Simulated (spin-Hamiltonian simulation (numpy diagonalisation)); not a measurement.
# Muon spin polarisation beside ¹⁹F nuclei

Without an applied field, a muon's spin precesses in the fields of nearby nuclear moments. The curve is computed for a muon at rest with two ¹⁹F nuclei 1.20 Å away that it sees at an angle of 124°, averaged over a powder.

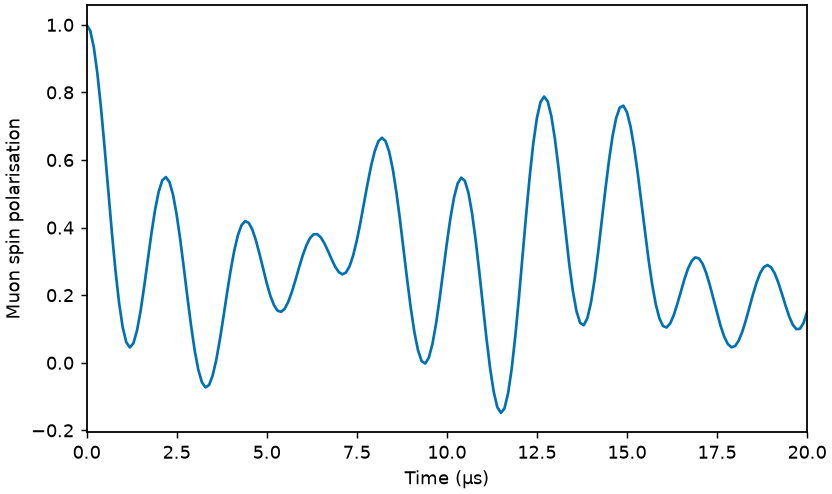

The polarisation first falls to 0.05 at 1.2 µs. Several frequencies overlap in the signal; the strongest parts are near 0.47 and 0.39 MHz. They scale with the dipolar frequency (μ₀/4π) h γ_μ γ_n / r³, 0.208 MHz for the ¹⁹F nuclei, and so with 1/r³: the signal measures the distance to them. For this arrangement of nuclei a share of 0.32 doesn't oscillate.
